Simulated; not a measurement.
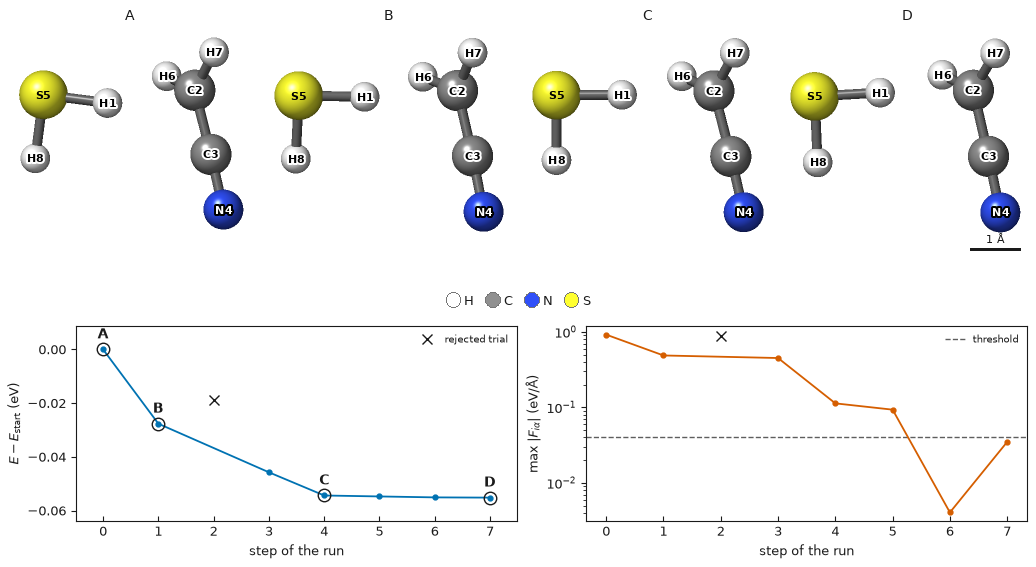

Frames of a constrained relaxation of C₂H₄NS (multiplicity 2), marked on the history of the run. Style: ball-and-stick. Shown at a tilt.

The reaction that was planned forms H1–S5 and breaks H1–C2 (atoms numbered from 1 in input order).

Method: UKS PBE0-D4/def2-SVP.

The input:
```yaml
crystal:
  periodic: [false, false, false]
  atoms:
    - {symbol: H, position_ang: [1.253900, -0.271900, -0.033600]}
    - {symbol: C, position_ang: [-0.621300, 0.985800, -0.036100]}
    - {symbol: C, position_ang: [-1.214500, 0.063700, -0.837100]}
    - {symbol: N, position_ang: [-1.698100, -0.743800, -1.518400]}
    - {symbol: S, position_ang: [1.880900, -0.822700, 1.010200]}
    - {symbol: H, position_ang: [-0.776100, 0.960600, 1.027500]}
    - {symbol: H, position_ang: [-0.072400, 1.806300, -0.463300]}
    - {symbol: H, position_ang: [1.247600, -1.978000, 0.850700]}
basis:
  gaussian: {orbitals: def2-SVP}
magnetization: {spin_polarized: true, initial_magnetization: 1}
hamiltonian: {xc: pbe0, dispersion: d4}
relax: {f_tol: 0.04, max_steps: 150, escape_saddle: false, constraints: [{distance: [0, 4]}, {distance: [0, 1]}]}
```

Run as
```bash
dft run in.yaml --threads 4 --pin off --events-out ev --progress --plain --max-ram 9574MiB
```

Question: What happens along the run?

Answer: H1 moves most after the best rigid fit: 0.26 Å. Largest moves by element: H 0.26 Å, S 0.12 Å, N 0.08 Å, C 0.04 Å. Near-neighbour distances that change, for instance: C2–C3 1.358 → 1.386 Å, S5–H8 1.327 → 1.351 Å, C2–H6 1.075 → 1.092 Å, C3–N4 1.162 → 1.172 Å. Over 6 accepted moves (7 points after the start) the energy falls by 0.055 eV. Largest force component left free by the constraints: 0.92 eV/Å at the start, 0.035 eV/Å at the end. The line search rejected the trial step at point 2 of the run, counted from 0. Cost: 13 s on 4 threads of Arm Neoverse V1 (shared host). From step 0 to 1: H1 moves most (0.21 Å), energy −0.028 eV. From step 1 to 4: S5 moves most (0.12 Å), energy −0.027 eV. From step 4 to 7: H8 moves most (0.09 Å), energy −0.001 eV.

| step | E − E(0), eV | largest force component, eV/Å | note |
| --- | --- | --- | --- |
| 0 | 0.0000 | 0.9196 |  |
| 1 | -0.0276 | 0.4873 |  |
| 2 | -0.0189 | 0.8805 | rejected |
| 3 | -0.0457 | 0.4507 |  |
| 4 | -0.0544 | 0.1131 |  |
| 5 | -0.0547 | 0.0933 |  |
| 6 | -0.0551 | 0.0041 |  |
| 7 | -0.0551 | 0.0349 |  |

Limits of the set-up: the start holds two separate molecules, 2.3 Å apart at their closest, whose relative position is a soft coordinate.
